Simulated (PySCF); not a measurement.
**C4H10GeO: density, localisation and related maps**

Input file:

```
{"job": {"kind": "uv", "xc": "B3LYP", "basis": "def2-SVPD", "nstates": 8, "ntriplets": 3}, "charge": 0, "multiplicity": 1}
C      1.931923    -0.105932    -0.444125
C      1.000554     0.199446     0.697075
O      1.339370     0.876416     1.643007
C     -0.408316    -0.290387     0.592977
C     -0.710179    -1.380523    -0.421325
Ge    -1.424546     1.393428     0.226520
H      2.048439    -1.180936    -0.559840
H      1.511502     0.294696    -1.365896
H      2.902009     0.347983    -0.258724
H     -0.711931    -0.611644     1.593353
H     -0.134655    -2.282850    -0.217371
H     -1.768273    -1.636584    -0.372898
H     -0.494082    -1.050541    -1.435875
H     -2.893296     1.086267     0.203109
H     -1.134554     2.439463     1.242227
H     -1.061564     1.910640    -1.133626
```

Launched as:

```sh
OMP_NUM_THREADS=1 python probes_run.py task.json out
```

Geometry: GFN2-xTB.

All numbers below come from B3LYP/def2-SVPD, SCF density, gas phase (PySCF).

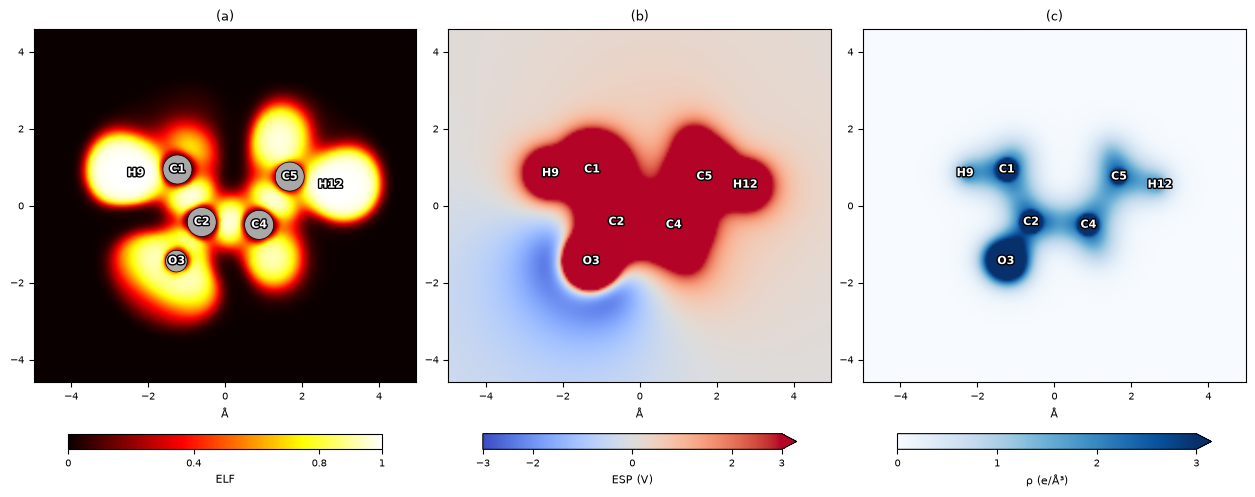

Figure 1. (a) electron localisation function; (b) molecular electrostatic potential; (c) total electron density on the plane of atoms C1, C2 and O3. Grey discs cover the atomic cores in the ELF map.

Q: Read the bonding off the picture.

A: The section cuts through C, O and H sites.
C–O (1.21 Å): ρ is about 3.3 e/Å³ halfway; the ELF peaks at about 0.85 between the atoms (a multiple bond).
C–C (1.50 Å): ρ is about 1.8 e/Å³ halfway; the ELF peaks at about 0.95 between the atoms; a covalent bond.
C–H (1.09 Å): the density is about 2 e/Å³ at the midpoint; the ELF climbs to about 1 towards the hydrogen, as it does in any bond to H: a covalent bond by its length.
The ELF also peaks beside O3, away from the bonds: lone-pair regions.
In this plane, outside the dense part of the molecule, the potential is most negative (−2.3 V) near O3.

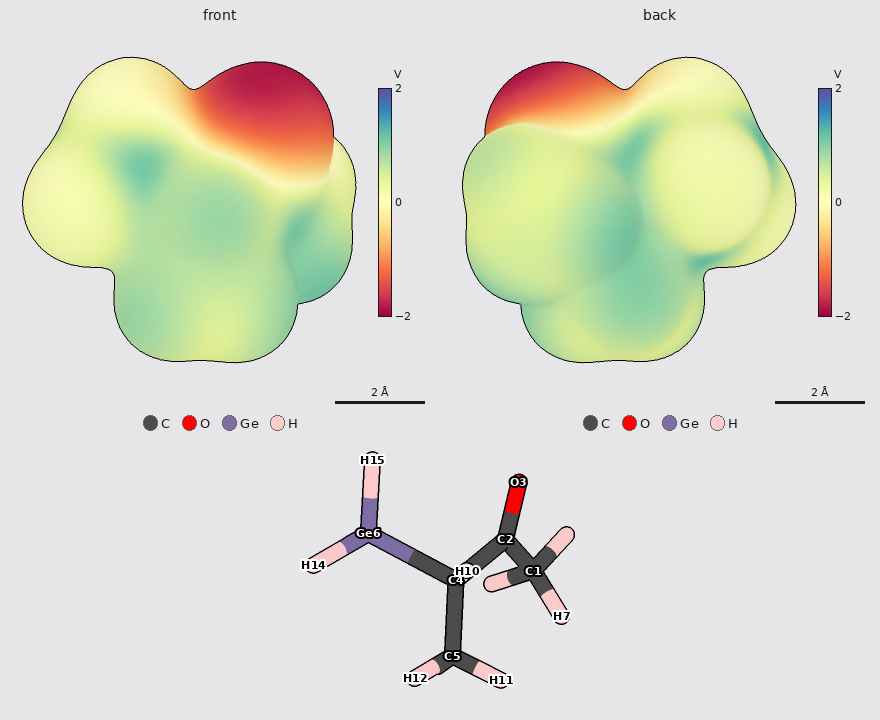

Figure 2. The electrostatic potential painted on the density surface at 0.002 e/bohr³, seen from the front and from behind; red is negative and blue positive. The bare structure is drawn below in the same view.

Q: Where is the surface potential most negative and most positive?

A: The most negative region (about −1.9 V) lies over O3, the most positive (about +1.1 V) over C2, Ge6, H7 and H8. O3 is a likely acceptor of a hydrogen bond.

Cost: the TDDFT B3LYP/def2-SVPD run behind this (16 atoms in its input) needed 47 s of wall time on one thread of Intel Xeon Platinum 8488C, with a peak memory of 0.91 GiB. The host was shared, so the time is rough.
